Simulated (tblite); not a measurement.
**C6H12O6S2Zn (charge +2): geometry relaxation**

The run: geometry relaxation of C6H12O6S2Zn, charge +2. Method and program: GFN2-xTB geometry optimisation, gas phase (tblite 0.8.0).

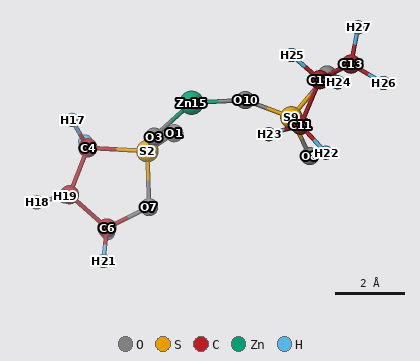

**Figure 1.** The starting structure (ball-and-stick view, seen at a tilt; atoms are numbered from 1 in the order of the input). Sticks mark near contacts. Bond lengths as drawn: C–C 1.51 to 1.52 Å, C–H 1.08 to 1.10 Å, C–O 1.42 to 1.43 Å, C–S 1.79 Å, O–S 1.44 to 1.63 Å and O–Zn 1.90 Å.

**Input**
```
{"job": {"kind": "relax", "xc": "GFN2-xTB", "basis": "xTB"}, "charge": 2, "multiplicity": 1}
O      2.866000    -0.043700    -2.528300
S      1.500700    -0.463600    -2.794300
O      0.446300    -0.362500    -1.811700
C      0.952400     0.251900    -4.335200
C      0.321000    -0.912700    -5.068600
C      1.209500    -2.097800    -4.753100
O      1.528700    -1.993300    -3.369300
O      1.262600    -2.645100     2.445900
S      0.398100    -1.540200     2.779300
O     -0.113500    -0.605900     1.799300
C     -0.967000    -2.135000     3.769700
C     -1.046300    -1.155400     4.923300
C      0.400600    -0.836400     5.255900
O      1.074600    -0.690800     3.999900
Zn    -0.002200     0.005100     0.000200
H      1.831700     0.625400    -4.851000
H      0.254200     1.064100    -4.131000
H      0.231300    -0.732600    -6.147100
H     -0.682900    -1.090600    -4.667400
H      2.148100    -2.064500    -5.321000
H      0.706900    -3.044800    -4.941300
H     -0.710400    -3.136500     4.122400
H     -1.872900    -2.160000     3.178200
H     -1.598600    -1.553200     5.779400
H     -1.546700    -0.237200     4.585300
H      0.871200    -1.655000     5.807900
H      0.498700     0.088800     5.827900
```

The first line tells a small driver script what to run in tblite; the rest is the geometry in Å.

Machine: 1 CPU thread, shared host.

Run as:
```bash
OMP_NUM_THREADS=1 python <driver script> task.json out
```

**The program's output**
```
step      E/eV     max force
  0   -1345.35367    5.585
  1   -1345.88217    3.583
  2   -1346.06085    1.128
  3   -1346.12237    0.764
  4   -1346.23393    0.644
  5   -1346.25935    0.635
  6   -1346.32486    0.590
  7   -1346.37075    0.568
  8   -1346.43749    0.553
  9   -1346.47934    0.465
 10   -1346.52076    0.543
 11   -1346.57160    0.645
 12   -1346.63283    0.726
 13   -1346.69177    0.496
 14   -1346.73357    0.407
 15   -1346.77149    0.438
 16   -1346.82509    0.504
 17   -1346.86963    0.517
 18   -1346.91596    0.528
 19   -1346.96197    0.641
 20   -1347.01831    0.823
 21   -1347.07964    0.655
 22   -1347.16072    0.475
 23   -1347.19003    0.373
 24   -1347.25338    0.539
 25   -1347.29113    0.439
 26   -1347.32534    0.469
 27   -1347.35401    0.473
 28   -1347.39620    0.592
 29   -1347.45191    0.710
 30   -1347.51980    0.583
 31   -1347.58365    0.671
 32   -1347.66918    0.532
 33   -1347.77446    0.734
 34   -1347.83525    0.550
 35   -1347.87794    0.428
 36   -1347.89090    0.286
 37   -1347.90489    0.232
 38   -1347.91234    0.164
 39   -1347.92196    0.219
 40   -1347.92835    0.251
 41   -1347.93779    0.297
 42   -1347.94657    0.278
 43   -1347.95471    0.178
 44   -1347.96117    0.169
 45   -1347.96670    0.158
 46   -1347.97118    0.177
 47   -1347.97522    0.176
 48   -1347.97893    0.148
 49   -1347.98205    0.109
 50   -1347.98448    0.135
 51   -1347.98631    0.102
 52   -1347.98778    0.084
 53   -1347.98844    0.054
 54   -1347.98953    0.053
 55   -1347.98999    0.059
 56   -1347.99111    0.073
 57   -1347.99189    0.068
 58   -1347.99288    0.066
 59   -1347.99393    0.081
 60   -1347.99529    0.091
 61   -1347.99684    0.100
 62   -1347.99861    0.105
 63   -1348.00054    0.076
 64   -1348.00262    0.090
 65   -1348.00481    0.093
 66   -1348.00721    0.122
 67   -1348.00998    0.127
 68   -1348.01328    0.130
 69   -1348.01698    0.168
 70   -1348.02078    0.170
 71   -1348.02446    0.181
 72   -1348.02791    0.174
 73   -1348.03100    0.114
 74   -1348.03363    0.133
 75   -1348.03575    0.108
 76   -1348.03756    0.117
 77   -1348.03927    0.104
 78   -1348.04037    0.112
 79   -1348.04215    0.109
 80   -1348.04351    0.073
 81   -1348.04569    0.086
 82   -1348.04679    0.104
 83   -1348.04886    0.088
 84   -1348.05048    0.092
 85   -1348.05242    0.098
 86   -1348.05426    0.089
 87   -1348.05585    0.089
 88   -1348.05693    0.068
 89   -1348.05778    0.066
 90   -1348.05867    0.066
 91   -1348.05968    0.082
 92   -1348.06086    0.085
 93   -1348.06217    0.090
 94   -1348.06375    0.080
 95   -1348.06513    0.100
 96   -1348.06656    0.086
 97   -1348.06771    0.093
 98   -1348.06886    0.076
 99   -1348.06979    0.071
100   -1348.07048    0.049
101   -1348.07095    0.053
102   -1348.07137    0.048
103   -1348.07170    0.036
104   -1348.07194    0.029
105   -1348.07210    0.025
106   -1348.07229    0.029
107   -1348.07251    0.034
108   -1348.07274    0.033
109   -1348.07294    0.022
110   -1348.07314    0.030
111   -1348.07337    0.042
112   -1348.07366    0.044
113   -1348.07395    0.036
114   -1348.07423    0.039
115   -1348.07451    0.035
116   -1348.07476    0.031
117   -1348.07497    0.031
118   -1348.07513    0.029
119   -1348.07528    0.029
120   -1348.07548    0.032
121   -1348.07572    0.031
122   -1348.07593    0.033
123   -1348.07613    0.028
124   -1348.07635    0.034
125   -1348.07662    0.034
126   -1348.07693    0.042
127   -1348.07727    0.046
128   -1348.07767    0.048
129   -1348.07817    0.059
130   -1348.07872    0.046
131   -1348.07918    0.043
132   -1348.07953    0.033
133   -1348.07985    0.043
134   -1348.08020    0.042
135   -1348.08052    0.031
136   -1348.08077    0.034
137   -1348.08098    0.034
138   -1348.08125    0.038
139   -1348.08164    0.043
140   -1348.08206    0.045
141   -1348.08242    0.041
142   -1348.08268    0.032
143   -1348.08288    0.031
144   -1348.08304    0.022
145   -1348.08318    0.025
146   -1348.08329    0.024
147   -1348.08340    0.023
148   -1348.08353    0.024
149   -1348.08365    0.027
150   -1348.08375    0.021
151   -1348.08386    0.021
152   -1348.08396    0.018
```

**Trajectory as extended XYZ (Å, eV, eV/Å), 8 of the 24 frames kept, from step=0 to step=152**
```
27
Properties=species:S:1:pos:R:3:forces:R:3 step=0 energy=-1345.35367
O     2.8660   -0.0437   -2.5283   -2.6220  -0.6370   0.5590
S     1.5007   -0.4636   -2.7943    4.6360  -1.0030  -2.9480
O     0.4463   -0.3625   -1.8117   -1.4110   0.2080   2.1260
C     0.9524    0.2519   -4.3352   -0.8440   0.8630  -0.8400
C     0.3210   -0.9127   -5.0686   -0.5160   0.4890  -0.0430
C     1.2095   -2.0978   -4.7531    0.2310  -0.0080   0.2360
O     1.5287   -1.9933   -3.3693   -0.0660   0.3930   0.9170
O     1.2626   -2.6451    2.4459   -1.0670   1.9220  -0.5540
S     0.3981   -1.5402    2.7793    2.6110  -2.5770   3.6110
O    -0.1135   -0.6059    1.7993   -0.4330   1.1790  -2.0170
C    -0.9670   -2.1350    3.7697   -1.2550  -0.4620   0.5690
C    -1.0463   -1.1554    4.9233   -0.4530   0.2620  -0.4270
C     0.4006   -0.8364    5.2559    0.2120   0.0350  -0.2980
O     1.0746   -0.6908    3.9999   -0.1000  -0.0720  -0.8320
Zn   -0.0022    0.0051    0.0002    0.2070  -0.1580   0.0500
H     1.8317    0.6254   -4.8510    0.1700   0.1080   0.0230
H     0.2542    1.0641   -4.1310    0.0970  -0.0300  -0.0630
H     0.2313   -0.7326   -6.1471    0.1310  -0.0330   0.1940
H    -0.6829   -1.0906   -4.6674    0.0520  -0.0270  -0.0760
H     2.1481   -2.0645   -5.3210   -0.0020  -0.0130   0.0070
H     0.7069   -3.0448   -4.9413    0.0270  -0.1900   0.1580
H    -0.7104   -3.1365    4.1224    0.0680  -0.0150  -0.1700
H    -1.8729   -2.1600    3.1782   -0.1200  -0.0760  -0.1090
H    -1.5986   -1.5532    5.7794    0.1530  -0.0410  -0.0740
H    -1.5467   -0.2372    4.5853    0.0330  -0.1350   0.1130
H     0.8712   -1.6550    5.8079    0.1030  -0.0450   0.0140
H     0.4987    0.0888    5.8279    0.1600   0.0640  -0.1230
27
Properties=species:S:1:pos:R:3:forces:R:3 step=3 energy=-1346.12237
O     2.8354   -0.0494   -2.4906   -0.5810  -0.2200   0.4440
S     1.5517   -0.5024   -2.8656    0.1450   0.1870   0.2940
O     0.4393   -0.3581   -1.7693    0.5130  -0.0250  -0.0100
C     0.9342    0.2717   -4.3657   -0.1190   0.1360  -0.2110
C     0.3086   -0.9014   -5.0699   -0.0700  -0.0410  -0.0450
C     1.2126   -2.0941   -4.7474   -0.0430   0.0440   0.1000
O     1.5294   -1.9875   -3.3403   -0.0380  -0.2050   0.0250
O     1.2580   -2.6112    2.4117   -0.1240   0.6610  -0.3490
S     0.4296   -1.5618    2.8678    0.0260  -0.0950  -0.2670
O    -0.1080   -0.5985    1.7594    0.3550  -0.4080   0.0320
C    -1.0023   -2.1470    3.7910   -0.2550  -0.0640   0.1200
C    -1.0579   -1.1506    4.9164   -0.0500   0.0780   0.0490
C     0.4026   -0.8376    5.2483   -0.0160   0.0100  -0.0780
O     1.0795   -0.6886    3.9777    0.1300   0.1740   0.1160
Zn    0.0130   -0.0110    0.0020    0.4490  -0.4930   0.0330
H     1.8356    0.6324   -4.8532    0.0250   0.1870  -0.1390
H     0.2508    1.0725   -4.1303   -0.0720   0.1950   0.0140
H     0.2348   -0.7343   -6.1434    0.0020  -0.0630  -0.0710
H    -0.6859   -1.0915   -4.6697   -0.1250   0.0110  -0.0410
H     2.1478   -2.0652   -5.3192   -0.0260  -0.0030   0.0890
H     0.7095   -3.0485   -4.9318    0.0760   0.0310   0.2190
H    -0.7109   -3.1418    4.1184   -0.1090  -0.1610   0.0010
H    -1.8830   -2.1639    3.1693   -0.1660  -0.0900  -0.1410
H    -1.5926   -1.5525    5.7769    0.0400   0.0450   0.0910
H    -1.5499   -0.2369    4.5874   -0.1240   0.0620   0.0130
H     0.8747   -1.6545    5.8062    0.0480   0.0440  -0.0850
H     0.5053    0.0903    5.8194    0.1070   0.0030  -0.2020
27
Properties=species:S:1:pos:R:3:forces:R:3 step=7 energy=-1346.37075
O     2.7938   -0.0738   -2.3496   -0.1530  -0.1150  -0.2190
S     1.5475   -0.4976   -2.8575    0.3400   0.1130   0.4250
O     0.4910   -0.3657   -1.7242   -0.3900  -0.1130  -0.1550
C     0.9212    0.2992   -4.3843    0.0140  -0.1370   0.0190
C     0.2935   -0.8959   -5.0742    0.0760   0.0190   0.0260
C     1.2047   -2.0875   -4.7209   -0.1790   0.1310  -0.2050
O     1.5126   -1.9935   -3.3322    0.0790   0.3680   0.4250
O     1.2886   -2.5171    2.2982    0.0300  -0.0580   0.1540
S     0.4239   -1.5600    2.8661    0.1670  -0.0640  -0.3870
O    -0.0643   -0.6358    1.7187   -0.3130   0.2920   0.1520
C    -1.0374   -2.1601    3.7934    0.1420   0.1170   0.0490
C    -1.0744   -1.1428    4.9169    0.0460  -0.0650   0.0150
C     0.4029   -0.8292    5.2260   -0.2440  -0.0410   0.0870
O     1.0774   -0.6731    3.9771   -0.0250  -0.1450  -0.5240
Zn    0.1628   -0.1678    0.0138    0.4240  -0.3410   0.0410
H     1.8147    0.6794   -4.8892   -0.1400  -0.0250   0.0340
H     0.2426    1.1111   -4.1373    0.0310  -0.0880   0.0090
H     0.2338   -0.7623   -6.1604    0.0340  -0.0290   0.1780
H    -0.7134   -1.0835   -4.6887    0.0860   0.0760  -0.0590
H     2.1380   -2.0620   -5.2904    0.0380   0.0070  -0.0210
H     0.7207   -3.0504   -4.8740   -0.1090  -0.0760  -0.0170
H    -0.7594   -3.1658    4.1189   -0.0920   0.0760   0.0050
H    -1.9129   -2.1884    3.1501    0.0880   0.0540   0.0480
H    -1.5793   -1.5316    5.8095    0.1010   0.0690  -0.1540
H    -1.5834   -0.2277    4.5962    0.0260  -0.1430   0.0370
H     0.8843   -1.6431    5.7801   -0.0350   0.0250  -0.0050
H     0.5326    0.1036    5.7733   -0.0430   0.0930   0.0400
27
Properties=species:S:1:pos:R:3:forces:R:3 step=33 energy=-1347.77446
O     2.2769   -0.2871   -1.4490   -0.1890  -0.0820   0.2070
S     1.2878   -0.7488   -2.4172   -0.1910   0.3160   0.0880
O     0.1038   -1.0705   -1.5478   -0.2100   0.0030  -0.2630
C     0.8551    0.2461   -3.8738    0.0190   0.0310   0.0630
C     0.3264   -0.8647   -4.7744    0.0110   0.4770   0.2370
C     1.2131   -2.1013   -4.4847   -0.2910   0.3960  -0.3490
O     1.7488   -2.0071   -3.1545   -0.0070  -0.2600   0.1730
O     0.9691   -2.0491    1.4722    0.1610  -0.1160  -0.1620
S     0.2218   -1.1933    2.4242    0.0090  -0.1350  -0.3590
O    -0.1936   -0.0539    1.5840    0.1490  -0.2370  -0.1710
C    -0.9882   -2.0672    3.4348   -0.1240   0.0530   0.0720
C    -0.9617   -1.1529    4.6587   -0.1930  -0.2450  -0.3560
C     0.5273   -0.7513    4.8360   -0.6660  -0.1830   0.2480
O     1.1619   -0.7555    3.5493    0.1010   0.2480  -0.1160
Zn    0.9123   -0.8293    0.0509    0.0290   0.2060   0.2050
H     1.7868    0.6827   -4.2342    0.0370  -0.0140   0.0060
H     0.1485    1.0436   -3.6390    0.0300  -0.2380   0.0410
H     0.4111   -0.5641   -5.8259   -0.0840  -0.1790   0.1480
H    -0.7332   -1.0277   -4.5370    0.2610  -0.1990  -0.1090
H     2.0752   -2.1044   -5.1515    0.0440  -0.2410  -0.1150
H     0.6198   -3.0128   -4.5738    0.2000  -0.1170   0.0190
H    -0.5437   -3.0471    3.5995    0.0820  -0.0480   0.1070
H    -1.9583   -2.2049    2.9568    0.1140   0.2710   0.0180
H    -1.3564   -1.6697    5.5492    0.1900   0.3030  -0.2580
H    -1.5976   -0.2884    4.4183    0.2270  -0.0790   0.3360
H     1.0424   -1.5023    5.4404    0.1270   0.2130   0.1410
H     0.6067    0.2596    5.2440    0.1640  -0.1450   0.1500
27
Properties=species:S:1:pos:R:3:forces:R:3 step=71 energy=-1348.02446
O     2.0357   -0.3712   -1.3815   -0.0240  -0.0280   0.0520
S     1.0531   -0.8358   -2.3806    0.0250  -0.0040  -0.0280
O    -0.1272   -1.1543   -1.5384    0.0250   0.0110  -0.0300
C     0.7561    0.2011   -3.8301   -0.0140   0.0450  -0.0090
C     0.3816   -0.8733   -4.8334    0.0010   0.0660   0.0090
C     1.3290   -2.0472   -4.5414   -0.0240   0.0290  -0.0220
O     1.5507   -2.0968   -3.1092   -0.0490  -0.0520   0.0090
O     1.0497   -2.0622    1.5041   -0.0460  -0.0010   0.0730
S     0.2886   -1.1744    2.4149   -0.0130  -0.0210   0.0550
O    -0.1054   -0.0641    1.5165    0.0000  -0.1080  -0.0320
C    -1.0148   -1.9564    3.4002    0.0130   0.0220   0.0380
C    -0.9221   -1.1253    4.6692    0.0070   0.0130  -0.0360
C     0.5720   -0.8130    4.8669   -0.0470  -0.0130   0.0100
O     1.1680   -0.6461    3.5575    0.0360  -0.0210   0.0060
Zn    0.8593   -0.8596    0.0658   -0.0290   0.0650  -0.1660
H     1.7047    0.6834   -4.0688   -0.0090   0.0330   0.0470
H    -0.0120    0.9414   -3.6341   -0.0550  -0.0130   0.0290
H     0.5039   -0.5275   -5.8612    0.0300  -0.0140  -0.0030
H    -0.6625   -1.1666   -4.7006    0.0540  -0.0510   0.0220
H     2.3068   -1.9186   -5.0156   -0.0160  -0.0160   0.0050
H     0.8976   -3.0039   -4.8440    0.0400  -0.0270   0.0470
H    -0.7094   -2.9934    3.5490   -0.0110   0.0250  -0.0500
H    -1.9750   -1.9072    2.8915    0.0740   0.0400   0.0070
H    -1.3224   -1.6597    5.5357    0.0470   0.0660  -0.0730
H    -1.4823   -0.1962    4.5430   -0.0040  -0.0220   0.0540
H     1.1050   -1.6206    5.3782    0.0020   0.0120  -0.0400
H     0.7333    0.1264    5.4019   -0.0150  -0.0350   0.0240
27
Properties=species:S:1:pos:R:3:forces:R:3 step=109 energy=-1348.07294
O     1.8451   -0.4396   -1.4023    0.0010  -0.0180   0.0110
S     0.8674   -0.9622   -2.3879    0.0080   0.0070  -0.0110
O    -0.2712   -1.3440   -1.5265    0.0180  -0.0060  -0.0080
C     0.5315    0.1188   -3.7945   -0.0050   0.0090  -0.0170
C     0.5189   -0.8811   -4.9380    0.0010  -0.0130   0.0030
C     1.5217   -1.9801   -4.5579    0.0110  -0.0030   0.0000
O     1.4195   -2.1911   -3.1288    0.0000   0.0070  -0.0090
O     0.9052   -2.1189    1.5332    0.0030  -0.0130   0.0020
S     0.2600   -1.1255    2.4233   -0.0060  -0.0060  -0.0090
O    -0.0539   -0.0257    1.4846   -0.0200   0.0060   0.0060
C    -1.1053   -1.7502    3.4247   -0.0020  -0.0010   0.0070
C    -0.8360   -1.0524    4.7463    0.0090  -0.0010   0.0160
C     0.6902   -0.9248    4.8589    0.0130   0.0030  -0.0120
O     1.2067   -0.6479    3.5343   -0.0030  -0.0050  -0.0130
Zn    0.7555   -0.9638    0.0443   -0.0040   0.0090  -0.0170
H     1.3567    0.8288   -3.8400    0.0050   0.0090  -0.0170
H    -0.4106    0.6372   -3.6417   -0.0080   0.0110   0.0050
H     0.8023   -0.4192   -5.8853   -0.0020  -0.0070   0.0140
H    -0.4775   -1.3113   -5.0530   -0.0020   0.0010  -0.0080
H     2.5541   -1.7017   -4.7856    0.0150   0.0100   0.0060
H     1.2922   -2.9370   -5.0313   -0.0120  -0.0020   0.0020
H    -0.9939   -2.8331    3.4704    0.0040  -0.0060   0.0040
H    -2.0472   -1.4829    2.9546   -0.0140   0.0020   0.0160
H    -1.2283   -1.6168    5.5928   -0.0170  -0.0080   0.0110
H    -1.2981   -0.0638    4.7527    0.0180   0.0090   0.0080
H     1.1633   -1.8444    5.2154   -0.0110   0.0050   0.0110
H     0.9935   -0.0887    5.4928   -0.0010   0.0010  -0.0020
27
Properties=species:S:1:pos:R:3:forces:R:3 step=149 energy=-1348.08365
O     1.7236   -0.4126   -1.3313    0.0260  -0.0010   0.0070
S     0.8625   -0.9451   -2.4098   -0.0040   0.0010   0.0110
O    -0.3276   -1.4044   -1.6569   -0.0250  -0.0010   0.0000
C     0.5449    0.1302   -3.8264    0.0010  -0.0060  -0.0010
C     0.5768   -0.8827   -4.9578    0.0020  -0.0060  -0.0040
C     1.6236   -1.9349   -4.5622    0.0030   0.0040  -0.0060
O     1.5417   -2.1218   -3.1289   -0.0110  -0.0060  -0.0030
O     0.6733   -2.2160    1.4901   -0.0080   0.0030   0.0030
S     0.1219   -1.1931    2.4082   -0.0080  -0.0050   0.0040
O    -0.2388   -0.1015    1.4751    0.0020  -0.0020   0.0090
C    -1.1737   -1.7359    3.5467    0.0030  -0.0010  -0.0040
C    -0.7632   -1.0099    4.8166   -0.0050  -0.0010   0.0000
C     0.7703   -0.9425    4.7952    0.0020   0.0000  -0.0070
O     1.1786   -0.7263    3.4229    0.0020   0.0010  -0.0120
Zn    0.5227   -1.0402    0.0048    0.0080   0.0010  -0.0020
H     1.3585    0.8543   -3.8657   -0.0050   0.0020   0.0020
H    -0.4104    0.6308   -3.6970    0.0030   0.0070  -0.0010
H     0.8454   -0.4197   -5.9085    0.0010  -0.0030   0.0000
H    -0.4008   -1.3540   -5.0731   -0.0020   0.0040   0.0050
H     2.6431   -1.6187   -4.8008    0.0060  -0.0050   0.0100
H     1.4280   -2.9084   -5.0177    0.0040   0.0090   0.0000
H    -1.1019   -2.8208    3.6207    0.0090   0.0030  -0.0030
H    -2.1433   -1.4428    3.1535    0.0010  -0.0040   0.0080
H    -1.1076   -1.5324    5.7100    0.0020   0.0010   0.0080
H    -1.1799   -0.0014    4.8305   -0.0050   0.0030  -0.0070
H     1.2334   -1.8696    5.1446    0.0100  -0.0030  -0.0150
H     1.1609   -0.1018    5.3727   -0.0100   0.0060  -0.0020
27
Properties=species:S:1:pos:R:3:forces:R:3 step=152 energy=-1348.08396
O     1.7210   -0.4185   -1.3334   -0.0090  -0.0150  -0.0010
S     0.8556   -0.9500   -2.4099   -0.0020  -0.0060  -0.0040
O    -0.3352   -1.4070   -1.6565    0.0040   0.0160   0.0070
C     0.5419    0.1269   -3.8266   -0.0040   0.0090   0.0050
C     0.5799   -0.8833   -4.9600    0.0010   0.0080   0.0020
C     1.6278   -1.9320   -4.5615    0.0020  -0.0020   0.0040
O     1.5293   -2.1295   -3.1302    0.0000  -0.0020  -0.0090
O     0.6699   -2.2160    1.4914   -0.0030   0.0010  -0.0040
S     0.1206   -1.1914    2.4086   -0.0050   0.0020   0.0020
O    -0.2392   -0.1003    1.4746   -0.0050   0.0010   0.0030
C    -1.1746   -1.7334    3.5479    0.0040   0.0040   0.0000
C    -0.7605   -1.0097    4.8175    0.0100   0.0100   0.0120
C     0.7729   -0.9444    4.7941    0.0110  -0.0020  -0.0090
O     1.1780   -0.7215    3.4215   -0.0050  -0.0110   0.0010
Zn    0.5192   -1.0409    0.0038    0.0090  -0.0040   0.0120
H     1.3530    0.8538   -3.8603    0.0090   0.0000  -0.0020
H    -0.4140    0.6269   -3.7006   -0.0100   0.0030   0.0030
H     0.8502   -0.4183   -5.9089    0.0040   0.0020  -0.0070
H    -0.3965   -1.3562   -5.0787   -0.0010  -0.0030   0.0030
H     2.6482   -1.6094   -4.7872    0.0060  -0.0010   0.0140
H     1.4425   -2.9026   -5.0261   -0.0020  -0.0080   0.0000
H    -1.1076   -2.8185    3.6198    0.0150  -0.0020  -0.0030
H    -2.1440   -1.4355    3.1587   -0.0080  -0.0040  -0.0050
H    -1.1047   -1.5297    5.7124   -0.0010  -0.0050   0.0070
H    -1.1731    0.0002    4.8306   -0.0150   0.0090  -0.0010
H     1.2362   -1.8737    5.1380    0.0060  -0.0030  -0.0160
H     1.1652   -0.1074    5.3761   -0.0110   0.0030  -0.0130
```

**Summary**

```tsv
quantity	value
outcome	converged
total energy	−1348.0840 eV
HOMO	−19.28 eV
LUMO	−14.68 eV
point group	C1
wall time	2.4 s
peak memory	0.18 GiB
```

**Remarks**

The bonding changed during the run.

Hardware: one thread of Arm Neoverse V1. The machine was shared with other jobs.
